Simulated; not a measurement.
# Geometry relaxation of C$_{2}$H$_{6}$AlBrClF (part 2 of 2)

The same run, continued: C$_{2}$H$_{6}$AlBrClF; RHF/def2-SVP. It belongs to a series of runs on one base structure; here: end point A relaxed.

Geometry of the input (Å):
```
Al -0.0680  0.2130  -0.1701
F  -0.2554  0.2710  1.4965
C  1.7135  0.0380  -0.9360
H  1.9348  -1.0363  -0.9498
H  1.6794  0.3380  -1.9877
C  2.8451  0.7821  -0.2044
H  3.8156  0.5696  -0.6557
H  2.7025  1.8649  -0.2404
H  2.9041  0.4965  0.8476
Cl -1.8539  0.4337  -1.2433
Br -0.3234  -3.0156  1.4227
H  -0.4120  -1.7329  2.1765
```

### Trajectory as extended XYZ, continued
```
12
Properties=species:S:1:pos:R:3:forces:R:3 step=10 energy=-93933.65058
Al   -0.0586    0.1533   -0.1197    0.0034  -0.0022   0.0516
F    -0.2252    0.5239    1.4922   -0.0031   0.0175  -0.0289
C     1.7128    0.0175   -0.9281    0.0107   0.0237  -0.0002
H     1.9537   -1.0496   -0.9969    0.0087  -0.0055  -0.0173
H     1.6477    0.3624   -1.9655   -0.0027   0.0015   0.0028
C     2.8455    0.7534   -0.1943   -0.0186  -0.0227  -0.0074
H     3.8059    0.6053   -0.6927    0.0093  -0.0009  -0.0027
H     2.6669    1.8303   -0.1505   -0.0029   0.0003   0.0041
H     2.9541    0.4036    0.8343    0.0010   0.0021   0.0038
Cl   -1.8424    0.2104   -1.2338   -0.0078   0.0040  -0.0135
Br   -0.3165   -2.6958    1.1778   -0.0022   0.0262   0.0736
H    -0.4616   -1.8927    2.3331    0.0041  -0.0439  -0.0659
12
Properties=species:S:1:pos:R:3:forces:R:3 step=11 energy=-93933.65108
Al   -0.0578    0.1585   -0.1230   -0.0105   0.0361   0.0398
F    -0.2268    0.5502    1.4835   -0.0032  -0.0256  -0.0499
C     1.7130    0.0221   -0.9335    0.0119  -0.0086   0.0105
H     1.9539   -1.0446   -1.0120    0.0025   0.0009  -0.0147
H     1.6473    0.3754   -1.9681   -0.0081   0.0038   0.0042
C     2.8465    0.7512   -0.1948   -0.0079  -0.0107   0.0000
H     3.8068    0.6067   -0.6947    0.0017  -0.0001  -0.0002
H     2.6681    1.8278   -0.1422    0.0007  -0.0031   0.0032
H     2.9553    0.3938    0.8313    0.0009   0.0009  -0.0016
Cl   -1.8384    0.2103   -1.2450    0.0077  -0.0116   0.0086
Br   -0.3102   -2.7140    1.1983   -0.0077   0.0817   0.1011
H    -0.4753   -1.9156    2.3560    0.0121  -0.0638  -0.1012
12
Properties=species:S:1:pos:R:3:forces:R:3 step=12 energy=-93933.65201
Al   -0.0602    0.1624   -0.1281   -0.0057   0.0089   0.0535
F    -0.2332    0.5472    1.4800   -0.0025  -0.0119  -0.0609
C     1.7113    0.0262   -0.9374    0.0093  -0.0007   0.0071
H     1.9495   -1.0404   -1.0270   -0.0063   0.0063  -0.0085
H     1.6462    0.3897   -1.9685   -0.0037   0.0052   0.0009
C     2.8464    0.7454   -0.1919   -0.0042  -0.0071   0.0005
H     3.8067    0.6026   -0.6926   -0.0001  -0.0002   0.0007
H     2.6709    1.8220   -0.1302    0.0017  -0.0030   0.0026
H     2.9539    0.3792    0.8312   -0.0003  -0.0018  -0.0028
Cl   -1.8406    0.2023   -1.2506    0.0086  -0.0070   0.0088
Br   -0.2902   -2.7104    1.2137    0.0023   0.0081   0.0042
H    -0.4784   -1.9044    2.3573    0.0007   0.0031  -0.0062
12
Properties=species:S:1:pos:R:3:forces:R:3 step=13 energy=-93933.65389
Al   -0.0701    0.1418   -0.1270    0.0378   0.0549  -0.0672
F    -0.2723    0.5677    1.4642    0.0019   0.0075   0.0471
C     1.7016    0.0468   -0.9441   -0.0249  -0.0189   0.0337
H     1.9247   -1.0171   -1.0861    0.0337  -0.0055  -0.0166
H     1.6269    0.4554   -1.9578    0.0049   0.0135   0.0124
C     2.8519    0.7202   -0.1797   -0.0211  -0.0075  -0.0121
H     3.8062    0.5857   -0.6937    0.0047  -0.0035  -0.0021
H     2.6917    1.7956   -0.0725   -0.0100  -0.0086   0.0013
H     2.9628    0.3114    0.8266    0.0005  -0.0078   0.0038
Cl   -1.8357    0.1294   -1.2719   -0.0306  -0.0205  -0.0069
Br   -0.2314   -2.6640    1.2351    0.0061  -0.0146  -0.0132
H    -0.4740   -1.8511    2.3626   -0.0031   0.0108   0.0197
12
Properties=species:S:1:pos:R:3:forces:R:3 step=14 energy=-93933.65271 accepted=F
Al   -0.0905    0.1421   -0.1499   -0.0291   0.0125  -0.1488
F    -0.3423    0.6343    1.4154    0.0150   0.0086   0.0131
C     1.6840    0.0934   -0.9716    0.0198  -0.1298  -0.1119
H     1.8773   -0.9647   -1.2299   -0.0033   0.3161   0.0706
H     1.6040    0.6065   -1.9460    0.0739  -0.1027   0.2662
C     2.8591    0.6620   -0.1513   -0.0954   0.0732   0.0835
H     3.8059    0.5500   -0.6860   -0.0187   0.0120   0.0299
H     2.7283    1.7338    0.0596    0.0077  -0.2790  -0.0570
H     2.9680    0.1553    0.8177   -0.0516   0.0905  -0.2270
Cl   -1.8422   -0.0244   -1.3195    0.0751  -0.0020   0.0719
Br   -0.1002   -2.5964    1.3130   -0.0437   0.1025   0.1351
H    -0.4691   -1.7699    2.4043    0.0504  -0.1020  -0.1256
12
Properties=species:S:1:pos:R:3:forces:R:3 step=15 energy=-93933.63214 accepted=F
Al   -0.0754    0.2138   -0.1687   -0.1634  -0.4483   0.2556
F    -0.2784    0.5900    1.4416    0.0317   0.1093  -0.2103
C     1.7003    0.0426   -0.9554    0.0634   0.0872  -0.1670
H     1.9436   -1.0124   -1.1532   -0.2315   0.1510   0.0826
H     1.6303    0.5061   -1.9462    0.0905  -0.0272  -0.0624
C     2.8426    0.6903   -0.1631    0.0713   0.0531   0.0611
H     3.8003    0.5766   -0.6776   -0.0225   0.0121   0.0230
H     2.6737    1.7612   -0.0231    0.0425  -0.0107   0.0182
H     2.9514    0.2504    0.8317   -0.0167   0.0033  -0.0465
Cl   -1.8689    0.0715   -1.2722    0.1298   0.1136   0.0259
Br   -0.1904   -2.6506    1.2654   -0.0045  -0.0318   0.0570
H    -0.4467   -1.8174    2.3766    0.0094  -0.0116  -0.0371
12
Properties=species:S:1:pos:R:3:forces:R:3 step=16 energy=-93933.65592
Al   -0.0714    0.1479   -0.1400    0.0102   0.0236  -0.0266
F    -0.2741    0.5983    1.4448    0.0129   0.0116   0.0300
C     1.7014    0.0545   -0.9559   -0.0328  -0.0073   0.0103
H     1.9211   -1.0068   -1.1225    0.0193   0.0036  -0.0091
H     1.6337    0.4874   -1.9602    0.0019   0.0075   0.0130
C     2.8507    0.7066   -0.1724   -0.0144  -0.0049  -0.0016
H     3.8063    0.5820   -0.6864    0.0035  -0.0013  -0.0012
H     2.6914    1.7795   -0.0407   -0.0025  -0.0107   0.0024
H     2.9577    0.2745    0.8248   -0.0022  -0.0058  -0.0024
Cl   -1.8499    0.0909   -1.2653   -0.0033  -0.0129  -0.0185
Br   -0.1997   -2.6437    1.2490    0.0018  -0.0059   0.0117
H    -0.4849   -1.8492    2.3807    0.0055   0.0025  -0.0080
12
Properties=species:S:1:pos:R:3:forces:R:3 step=17 energy=-93933.65832
Al   -0.0818    0.1598   -0.1593   -0.0467   0.0010  -0.0240
F    -0.2939    0.6589    1.4113    0.0147  -0.0370  -0.0387
C     1.6914    0.0726   -0.9742    0.0224  -0.0237  -0.0487
H     1.9020   -0.9825   -1.2007   -0.0247   0.1100   0.0262
H     1.6312    0.5619   -1.9558    0.0119  -0.0328   0.0842
C     2.8457    0.6723   -0.1540   -0.0286   0.0122   0.0338
H     3.8014    0.5646   -0.6726   -0.0074   0.0031   0.0128
H     2.6955    1.7404    0.0325    0.0096  -0.0836  -0.0098
H     2.9466    0.1880    0.8222   -0.0155   0.0252  -0.0799
Cl   -1.8628    0.0199   -1.2811    0.0622  -0.0038   0.0290
Br   -0.1162   -2.6287    1.2982   -0.0190   0.0639   0.0455
H    -0.4767   -1.8054    2.3892    0.0213  -0.0345  -0.0304
12
Properties=species:S:1:pos:R:3:forces:R:3 step=18 energy=-93933.65446 accepted=F
Al   -0.0958    0.1526   -0.1947   -0.0869  -0.0604   0.0185
F    -0.3290    0.6487    1.3754    0.0052   0.0571  -0.0882
C     1.6809    0.1068   -1.0064    0.0880  -0.0144  -0.1538
H     1.8741   -0.9372   -1.3142   -0.0271   0.2981   0.0935
H     1.6323    0.6727   -1.9541    0.0380  -0.1465   0.2664
C     2.8411    0.6282   -0.1326   -0.1040   0.0265   0.1132
H     3.7978    0.5453   -0.6549   -0.0178   0.0050   0.0363
H     2.7055    1.6867    0.1349    0.0132  -0.2795  -0.0719
H     2.9299    0.0671    0.8096   -0.0418   0.1309  -0.2586
Cl   -1.8687   -0.0701   -1.3235    0.1165   0.0216   0.0642
Br   -0.0315   -2.5416    1.3630   -0.0625   0.0632   0.1664
H    -0.4541   -1.7373    2.4532    0.0793  -0.1017  -0.1860
12
Properties=species:S:1:pos:R:3:forces:R:3 step=19 energy=-93933.66224
Al   -0.0906    0.1550   -0.1766    0.0470   0.0001   0.0319
F    -0.3052    0.6719    1.3873   -0.0099  -0.0046  -0.0188
C     1.6846    0.0913   -0.9860    0.0300   0.0001   0.0041
H     1.8915   -0.9538   -1.2443   -0.0244  -0.0075  -0.0322
H     1.6332    0.6137   -1.9479   -0.0083  -0.0053  -0.0071
C     2.8411    0.6503   -0.1448   -0.0274   0.0174   0.0279
H     3.7973    0.5622   -0.6662   -0.0146  -0.0035   0.0029
H     2.6935    1.7076    0.0885    0.0157  -0.0178   0.0094
H     2.9372    0.1218    0.8063    0.0118   0.0114  -0.0023
Cl   -1.8572   -0.0362   -1.3023   -0.0318  -0.0006  -0.0206
Br   -0.1046   -2.5885    1.3193    0.0033   0.0108   0.0147
H    -0.4385   -1.7734    2.4228    0.0087  -0.0006  -0.0096
12
Properties=species:S:1:pos:R:3:forces:R:3 step=20 energy=-93933.66515
Al   -0.1022    0.1519   -0.1941    0.0306   0.0207   0.0316
F    -0.3298    0.7003    1.3578   -0.0119  -0.0192  -0.0331
C     1.6752    0.1062   -0.9982    0.0584  -0.0081  -0.0235
H     1.8740   -0.9301   -1.3013   -0.0242   0.0529  -0.0141
H     1.6306    0.6703   -1.9390    0.0006  -0.0351   0.0500
C     2.8334    0.6213   -0.1289   -0.0399   0.0207   0.0577
H     3.7900    0.5486   -0.6524   -0.0180  -0.0018   0.0168
H     2.6934    1.6705    0.1505    0.0129  -0.0906  -0.0141
H     2.9237    0.0500    0.8004    0.0021   0.0509  -0.0710
Cl   -1.8600   -0.0841   -1.3270   -0.0192  -0.0051  -0.0043
Br   -0.0530   -2.5559    1.3482    0.0003   0.0188   0.0149
H    -0.3930   -1.7271    2.4399    0.0082  -0.0042  -0.0109
12
Properties=species:S:1:pos:R:3:forces:R:3 step=21 energy=-93933.66744
Al   -0.1188    0.1543   -0.2249    0.0058  -0.0361   0.0635
F    -0.3638    0.7172    1.3199   -0.0166   0.0176  -0.0555
C     1.6638    0.1286   -1.0160    0.0811   0.0259  -0.0690
H     1.8509   -0.8916   -1.3814   -0.0268   0.1162   0.0230
H     1.6329    0.7499   -1.9234    0.0182  -0.0756   0.1056
C     2.8209    0.5789   -0.1067   -0.0514   0.0149   0.0954
H     3.7801    0.5289   -0.6289   -0.0223  -0.0032   0.0323
H     2.6903    1.6122    0.2375    0.0068  -0.1692  -0.0536
H     2.9002   -0.0514    0.7879   -0.0087   0.1067  -0.1488
Cl   -1.8665   -0.1573   -1.3580    0.0052   0.0153   0.0069
Br    0.0110   -2.4973    1.3848    0.0076  -0.0231   0.0053
H    -0.3187   -1.6505    2.4649    0.0012   0.0105  -0.0051
12
Properties=species:S:1:pos:R:3:forces:R:3 step=22 energy=-93933.66829
Al   -0.1258    0.1408   -0.2339    0.0057   0.0964   0.0395
F    -0.3851    0.7528    1.2903   -0.0047  -0.0524  -0.0513
C     1.6579    0.1377   -1.0231    0.1018  -0.0132  -0.0518
H     1.8431   -0.8717   -1.4179   -0.0060   0.1101   0.0173
H     1.6319    0.7855   -1.9125   -0.0064  -0.0842   0.1231
C     2.8140    0.5586   -0.0979   -0.0645   0.0165   0.1203
H     3.7744    0.5254   -0.6193   -0.0267  -0.0060   0.0347
H     2.6823    1.5807    0.2800    0.0096  -0.1925  -0.0705
H     2.8907   -0.1011    0.7765   -0.0024   0.1295  -0.1663
Cl   -1.8642   -0.1764   -1.3791   -0.0054  -0.0251   0.0126
Br    0.0435   -2.4834    1.4097    0.0053   0.0006  -0.0240
H    -0.2802   -1.6269    2.4831   -0.0063   0.0203   0.0163
12
Properties=species:S:1:pos:R:3:forces:R:3 step=23 energy=-93933.67072
Al   -0.1277    0.1434   -0.2396    0.0089   0.0472   0.0738
F    -0.3918    0.7467    1.2878    0.0010  -0.0218  -0.0654
C     1.6578    0.1424   -1.0254    0.0674   0.0076  -0.0210
H     1.8414   -0.8609   -1.4311   -0.0088   0.0474   0.0001
H     1.6352    0.7990   -1.9058   -0.0080  -0.0402   0.0597
C     2.8125    0.5504   -0.0955   -0.0514   0.0110   0.0787
H     3.7738    0.5230   -0.6149   -0.0176  -0.0061   0.0194
H     2.6800    1.5656    0.2937    0.0110  -0.1106  -0.0422
H     2.8876   -0.1181    0.7692    0.0040   0.0759  -0.0945
Cl   -1.8655   -0.1965   -1.3779   -0.0098  -0.0105  -0.0034
Br    0.0492   -2.4663    1.4114    0.0099  -0.0213  -0.0158
H    -0.2701   -1.6068    2.4838   -0.0067   0.0213   0.0106
12
Properties=species:S:1:pos:R:3:forces:R:3 step=24 energy=-93933.67215
Al   -0.1328    0.1471   -0.2455    0.0009   0.0122   0.0737
F    -0.4078    0.7636    1.2751    0.0102  -0.0226  -0.0763
C     1.6545    0.1506   -1.0276    0.0295   0.0171   0.0058
H     1.8333   -0.8427   -1.4559   -0.0087   0.0037  -0.0066
H     1.6364    0.8257   -1.8920   -0.0068  -0.0021   0.0123
C     2.8085    0.5332   -0.0885   -0.0318   0.0060   0.0284
H     3.7706    0.5136   -0.6057   -0.0057  -0.0046   0.0061
H     2.6782    1.5381    0.3214    0.0091  -0.0342  -0.0152
H     2.8801   -0.1521    0.7603    0.0063   0.0223  -0.0301
Cl   -1.8656   -0.2351   -1.3789   -0.0041   0.0043  -0.0058
Br    0.0720   -2.4466    1.4153    0.0074  -0.0121  -0.0018
H    -0.2453   -1.5735    2.4778   -0.0062   0.0100   0.0096
12
Properties=species:S:1:pos:R:3:forces:R:3 step=25 energy=-93933.67300
Al   -0.1384    0.1406   -0.2602   -0.0209   0.0220   0.0800
F    -0.4299    0.7694    1.2529    0.0172  -0.0184  -0.0867
C     1.6513    0.1662   -1.0368    0.0025  -0.0011   0.0055
H     1.8260   -0.8097   -1.5051    0.0008   0.0068   0.0033
H     1.6369    0.8753   -1.8736   -0.0073   0.0023   0.0092
C     2.8033    0.5089   -0.0809   -0.0149   0.0000  -0.0027
H     3.7668    0.5049   -0.5955    0.0016  -0.0015   0.0000
H     2.6755    1.4975    0.3651    0.0041  -0.0011  -0.0045
H     2.8712   -0.2067    0.7415    0.0029  -0.0029  -0.0055
Cl   -1.8628   -0.2760   -1.3964    0.0135   0.0038   0.0027
Br    0.1007   -2.4177    1.4467    0.0041  -0.0115   0.0081
H    -0.2182   -1.5308    2.4981   -0.0036   0.0015  -0.0096
12
Properties=species:S:1:pos:R:3:forces:R:3 step=26 energy=-93933.67336
Al   -0.1412    0.1373   -0.2647   -0.0323   0.0284   0.0586
F    -0.4432    0.7824    1.2393    0.0199  -0.0324  -0.0820
C     1.6491    0.1750   -1.0396   -0.0078  -0.0168  -0.0073
H     1.8213   -0.7901   -1.5319    0.0025   0.0263   0.0181
H     1.6341    0.9042   -1.8596   -0.0043  -0.0058   0.0179
C     2.8018    0.4949   -0.0770   -0.0033  -0.0027  -0.0186
H     3.7649    0.5000   -0.5923    0.0052   0.0014  -0.0018
H     2.6762    1.4739    0.3897    0.0004   0.0084  -0.0002
H     2.8698   -0.2380    0.7295   -0.0013  -0.0107   0.0015
Cl   -1.8589   -0.3059   -1.4027    0.0236   0.0053   0.0127
Br    0.1174   -2.4067    1.4638   -0.0024   0.0111   0.0172
H    -0.2088   -1.5052    2.5012   -0.0001  -0.0124  -0.0162
12
Properties=species:S:1:pos:R:3:forces:R:3 step=27 energy=-93933.67353
Al   -0.1407    0.1349   -0.2642   -0.0258   0.0293   0.0469
F    -0.4448    0.7838    1.2373    0.0155  -0.0312  -0.0669
C     1.6490    0.1772   -1.0395   -0.0062  -0.0195  -0.0085
H     1.8217   -0.7849   -1.5375    0.0013   0.0247   0.0155
H     1.6314    0.9111   -1.8551   -0.0030  -0.0061   0.0143
C     2.8035    0.4932   -0.0780   -0.0003  -0.0025  -0.0156
H     3.7654    0.5016   -0.5953    0.0039   0.0019  -0.0021
H     2.6783    1.4698    0.3938    0.0000   0.0071   0.0014
H     2.8740   -0.2439    0.7246   -0.0018  -0.0087   0.0026
Cl   -1.8559   -0.3135   -1.4034    0.0183   0.0033   0.0112
Br    0.1166   -2.4066    1.4706   -0.0025   0.0150   0.0155
H    -0.2161   -1.5010    2.5024    0.0006  -0.0133  -0.0145
12
Properties=species:S:1:pos:R:3:forces:R:3 step=28 energy=-93933.67376
Al   -0.1398    0.1307   -0.2635   -0.0031   0.0185   0.0242
F    -0.4477    0.7833    1.2340    0.0019  -0.0159  -0.0275
C     1.6491    0.1814   -1.0389   -0.0017  -0.0143  -0.0108
H     1.8228   -0.7740   -1.5481   -0.0026   0.0142   0.0056
H     1.6254    0.9247   -1.8458    0.0014  -0.0057   0.0038
C     2.8076    0.4902   -0.0806    0.0055  -0.0017  -0.0015
H     3.7669    0.5060   -0.6030   -0.0020   0.0024  -0.0007
H     2.6831    1.4618    0.4019    0.0004  -0.0008   0.0026
H     2.8842   -0.2558    0.7135   -0.0024   0.0011   0.0002
Cl   -1.8494   -0.3284   -1.4048    0.0024  -0.0002   0.0039
Br    0.1161   -2.4044    1.4852   -0.0023   0.0155   0.0124
H    -0.2359   -1.4937    2.5060    0.0025  -0.0130  -0.0121
```

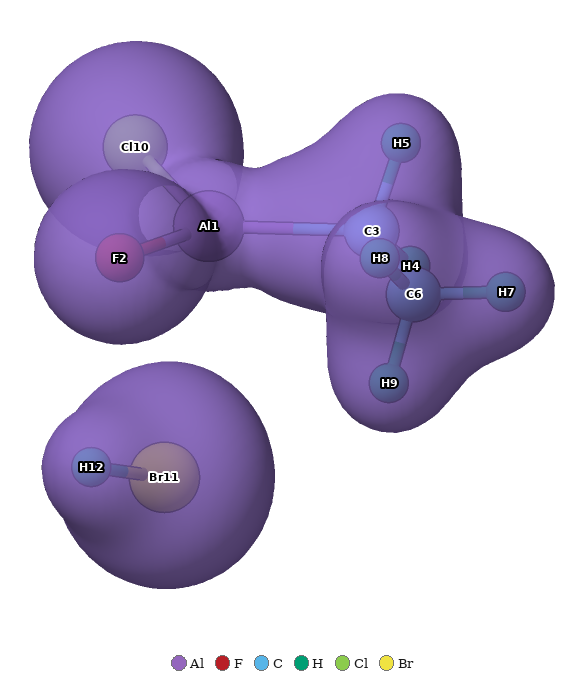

**Figure 1.** Isosurface of the total electron density at 0.2 e/Å³ (purple), seen at a tilt. At this value the surface falls into two separate pieces. It is pinched off along the Al···Br (3.09 Å) contacts. On the grid the lowest density along these lines, outside the cores, is 0.07 e/Å³ (Al···Br, 3.09 Å), 1.6 e/Å³ (C–C, 1.53 Å), 0.66 e/Å³ (Al–F, 1.66 Å) and 0.65 e/Å³ (C–Al, 1.95 Å).

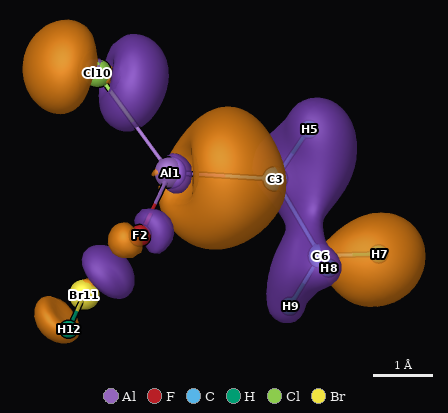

**Figure 2.** The HOMO at ±0.1 Å⁻³ᐟ² (orange and purple are the two phases), seen face on. Its weight (Hirshfeld) is mainly on C3 (40 %), Al1 (15 %), Cl10 (10 %) and C6 (10 %). Its energy is −11.22 eV.

### Summary

| quantity | value |
| --- | --- |
| outcome | converged |
| total energy | −93933.6738 eV |
| mean-field energy | −93933.6738 eV |
| largest force (length of the vector) at the end | 0.032 eV/Å |
| wall time | 35 s (CPU time 2 min) |
| peak memory | 0.4 GiB |

Hardware: 4 threads of Intel Xeon 6975P-C (Granite Rapids). The host was shared with other jobs. The program was a development build.
